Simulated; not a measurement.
# singlet GeH3O+: levels of theory compared

We compute a comparison of 5 runs (BHLYP/STO-3G, CAM-B3LYP/STO-3G, PBE0/STO-3G, wB97M-V/STO-3G, CCSD(T)/STO-3G) of singlet GeH3O+. 

The calculation is run with an electronic-structure code.

80 further runs of the same task are left out: 25 that didn't finish, 55 set aside as unsound or not needed.

### 1 The structure to begin with

GeH3O+: 5 atoms, total charge +1, spin state singlet. As SMILES of the parent species, `[O][GeH3]`. The shape is that of a PBE0-D4/def2-TZVP optimisation. That shape belongs to the parent species and isn't relaxed for this state.

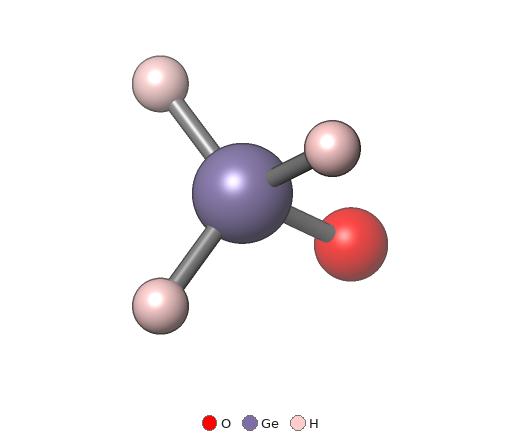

Viewed from a chosen angle; oxygen red, germanium purple, hydrogen pink.

### 2 A single-point energy at BHLYP/STO-3G (run 1)

Contents of in.yaml:

```yaml
crystal:
  periodic: [false, false, false]
  atoms:
    - {symbol: O, position_ang: [-1.443900, 0.418600, 0.777300]}
    - {symbol: Ge, position_ang: [0.072300, -0.056300, -0.056900]}
    - {symbol: H, position_ang: [-0.162200, -0.091200, -1.574700]}
    - {symbol: H, position_ang: [0.548000, -1.418100, 0.471500]}
    - {symbol: H, position_ang: [1.035700, 1.073400, 0.341400]}
basis:
  gaussian:
    orbitals: STO-3G
total_charge: 1
hamiltonian:
  xc: {name: BHLYP}
accuracy: high
```

Launch:

```bash
$ dft run in.yaml --threads 1 --pin off --max-ram 2610MiB --events-out events.jsonl --progress --plain --runs-dir runs
```

The log of the run:

```text
Warning: RAYON_NUM_THREADS=1 ignored (pool sized by the plan → 1); use --threads N
Functional definition: BHLYP
  name "BHLYP"
  parameter a = 0.5
  exchange = (1 - a)*b88_x + a*exact_x
  correlation = lyp_c
382 factors; integrals over basis functions are off by at most 5.4e-9 eV
mean field evaluation 1: about -57886.4698 eV, gradient 8.6e1 eV
mean field evaluation 2: about -57762.9935 eV, gradient 1.4e2 eV
mean field evaluation 4: about -57921.2924 eV, gradient 2.2e1 eV
mean field evaluation 8: about -57923.1883 eV, gradient 2.1e-1 eV
mean field evaluation 16: about -57923.1998 eV, gradient 8.1e-1 eV
mean field evaluation 32: about -57923.1890 eV, gradient 1.2e-1 eV
mean field -57923.20805292 eV, -2128.6386341844 hartree, gradient 7.1e-8 eV, S^2 0.000000; 2 other end points of the search recorded, 0 dependent functions left out
reference -57923.20807003 eV, -2128.6386348129 hartree; 21, 21 occupied and 5, 5 virtual orbitals, 382 factors
Total energy: -57923.20807003 eV, -2128.6386348129 hartree
```

Wall time 2.8 s (1 thread of Arm Neoverse V1, shared host); peak memory 0.096 GiB.

### 3 The energy at CAM-B3LYP/STO-3G (run 2)

Contents of molecule.yaml:

```yaml
crystal:
  periodic: [false, false, false]
  atoms:
    - {symbol: O, position_ang: [-1.443900, 0.418600, 0.777300]}
    - {symbol: Ge, position_ang: [0.072300, -0.056300, -0.056900]}
    - {symbol: H, position_ang: [-0.162200, -0.091200, -1.574700]}
    - {symbol: H, position_ang: [0.548000, -1.418100, 0.471500]}
    - {symbol: H, position_ang: [1.035700, 1.073400, 0.341400]}
basis:
  gaussian:
    orbitals: STO-3G
accuracy: high
hamiltonian:
  xc: {name: CAM-B3LYP}
total_charge: 1
```

Launch:

```bash
$ dft run molecule.yaml --threads 1 --pin off --max-ram 2610MiB --events-out events.jsonl --progress --plain --runs-dir runs
```

The log of the run:

```text
Warning: RAYON_NUM_THREADS=1 ignored (pool sized by the plan → 1); use --threads N
Functional definition: CAM-B3LYP
  name "CAM-B3LYP"
  parameter alpha = 0.19
  parameter beta = 0.46
  parameter omega = 0.33/bohr
  parameter ac = 0.81
  exchange = (1 - alpha - beta)*b88_x + beta*b88_x_sr(omega) + alpha*exact_x + beta*exact_x_lr(omega)
  correlation = (1 - ac)*vwn5_c + ac*lyp_c
382 factors; integrals over basis functions are off by at most 5.4e-9 eV
138 factors; integrals over basis functions are off by at most 8.6e-10 eV
mean field evaluation 1: about -57856.0150 eV, gradient 1.1e2 eV
mean field evaluation 2: about -57709.7636 eV, gradient 2.0e2 eV
mean field evaluation 4: about -57919.0693 eV, gradient 2.9e1 eV
mean field evaluation 8: about -57922.7056 eV, gradient 5.3e-1 eV
mean field evaluation 16: about -57922.6804 eV, gradient 2.1e-2 eV
mean field evaluation 32: about -57922.6895 eV, gradient 2.1e-8 eV
mean field -57922.68952235 eV, -2128.6195785372 hartree, gradient 2.1e-8 eV, S^2 0.000000; 2 other end points of the search recorded, 0 dependent functions left out
reference -57922.68953451 eV, -2128.6195789842 hartree; 21, 21 occupied and 5, 5 virtual orbitals, 382 factors
Total energy: -57922.68953451 eV, -2128.6195789842 hartree
```

It took 2.9 s on 1 thread of Arm Neoverse V1, shared host; peak memory 0.096 GiB.

Run 3 isn't shown in full; the table further down has it.

### 4 A single-point energy at wB97M-V/STO-3G (run 4)

Contents of run.yaml:

```yaml
crystal:
  periodic: [false, false, false]
  atoms:
    - symbol: O
      position_ang: [-1.443900, 0.418600, 0.777300]
    - symbol: Ge
      position_ang: [0.072300, -0.056300, -0.056900]
    - symbol: H
      position_ang: [-0.162200, -0.091200, -1.574700]
    - symbol: H
      position_ang: [0.548000, -1.418100, 0.471500]
    - symbol: H
      position_ang: [1.035700, 1.073400, 0.341400]
basis:
  gaussian:
    orbitals: STO-3G
total_charge: 1
magnetization:
  spin_polarized: false
  initial_magnetization: 0
hamiltonian:
  xc: {name: wB97M-V}
accuracy: high
```

Launch:

```bash
$ dft run run.yaml --threads 1 --pin off --max-ram 2610MiB --events-out events.jsonl --progress --plain --runs-dir runs
```

The log of the run:

```text
Warning: RAYON_NUM_THREADS=1 ignored (pool sized by the plan → 1); use --threads N
Functional definition: wB97M-V
  name "wB97M-V"
  parameter omega = 0.3/bohr
  parameter cx = 0.15
  parameter cx01 = 1.007
  parameter cx10 = 0.259
  parameter css00 = 0.443
  parameter css04 = -1.437
  parameter css10 = -4.535
  parameter css20 = -3.390
  parameter css43 = 4.278
  parameter cos00 = 1.000
  parameter cos10 = 1.358
  parameter cos20 = 2.924
  parameter cos21 = -8.812
  parameter cos60 = -1.390
  parameter cos61 = 9.142
  parameter b = 6.0
  parameter c = 0.01
  gx(w, u) = 1 - cx + cx01*u + cx10*w
  gss(w, u) = css00 + css04*u^4 + css10*w + css20*w^2 + css43*w^4*u^3
  gos(w, u) = cos00 + cos10*w + (cos20 + cos21*u)*w^2 + (cos60 + cos61*u)*w^6
  exchange = spin_sum(e_x_unif_sr(omega)*gx(b97_w, b97_u_x)) + cx*exact_x_sr(omega) + exact_x_lr(omega)
  correlation = spin_sum(e_c_pw_mod_same_spin*gss(b97_w, b97_u_same))
      + integral(e_c_pw_mod_opposite_spin*gos(b97_w_opposite, b97_u_opposite)) + vv10(b, c)
382 factors; integrals over basis functions are off by at most 5.4e-9 eV
131 factors; integrals over basis functions are off by at most 6.0e-10 eV
mean field evaluation 1: about -57866.0920 eV, gradient 1.1e2 eV
mean field evaluation 2: about -57755.3540 eV, gradient 1.8e2 eV
mean field evaluation 4: about -57920.9849 eV, gradient 3.0e1 eV
mean field evaluation 8: about -57924.4491 eV, gradient 2.1e-1 eV
mean field evaluation 16: about -57924.4241 eV, gradient 2.3e-2 eV
mean field evaluation 32: about -57924.4316 eV, gradient 1.8e-8 eV
mean field -57924.43160203 eV, -2128.6835987846 hartree, gradient 6.9e-8 eV, S^2 0.000000; 2 other end points of the search recorded, 0 dependent functions left out
reference -57924.43160421 eV, -2128.6835988649 hartree; 21, 21 occupied and 5, 5 virtual orbitals, 382 factors
Total energy: -57924.43160421 eV, -2128.6835988649 hartree
```

It took 43 s on 1 thread of Arm Neoverse V1, shared host; peak memory 0.27 GiB.

### 5 The energy at CCSD(T)/STO-3G (run 5)

in.yaml, as its differences from that of step 2:

```diff
@@ -9,7 +9,6 @@
 basis:
-  gaussian:
-    orbitals: STO-3G
+  gaussian: {orbitals: STO-3G}
 total_charge: 1
-hamiltonian:
-  xc: {name: BHLYP}
+correlation: {method: ccsd_t, frozen_orbitals: {Ge: 9, H: 0, O: 1}}
 accuracy: high
+scf: {omitted_lower_state_checks: [cluster_reference, increment]}
```

Launch:

```bash
$ dft run in.yaml --threads 1 --pin off --max-ram 2610MiB --events-out events.jsonl --progress --plain --runs-dir runs
```

The log of the run:

```text
Warning: RAYON_NUM_THREADS=1 ignored (pool sized by the plan → 1); use --threads N
[... 15 lines left out ...]
10 core orbitals not correlated: weight in the atoms' cores, before any rotation towards them, 1.000 or more for the frozen orbitals, at most 0.000 for the correlated occupied ones
[... 103 lines left out ...]
Total energy: -57880.76523668 eV, -2127.0788894563 hartree
Checks for a lower state left out: cluster_reference, increment
```

Wall time 0.73 s (1 thread of Arm Neoverse V1, shared host).

### 6 All runs side by side

```csv
run,level,frozen core orbitals,energy (Eh),wall time
1,BHLYP/STO-3G,–,-2128.638635,2.8 s
2,CAM-B3LYP/STO-3G,–,-2128.619579,2.9 s
3,PBE0/STO-3G,–,-2128.324610,3 s
4,wB97M-V/STO-3G,–,-2128.683599,43 s
5,CCSD(T)/STO-3G,10,-2127.078889,0.73 s
```

### 7 Summary of results

```
                                           quantity           value
                                run 5: total energy  -2127.07889 Eh
run 5: correlation energy (10 core orbitals frozen)      -120.4 mEh
                              run 5: (T) correction       -5.87 mEh
                               run 5: T1 diagnostic           0.035
```

**Reading.** Totals of different functionals can't be ranked against each other. In run 5 the T1 diagnostic is large, so a single reference may not serve. In run 5 the log says that unrestricted orbitals would lower the reference, so the values rest on an unstable closed-shell determinant (other closed-shell runs at this shape may share the fault). In runs 1, 2, 3, 4, 5 the basis is minimal, so the values are rough. All runs together took 53 s, the longest 43 s.
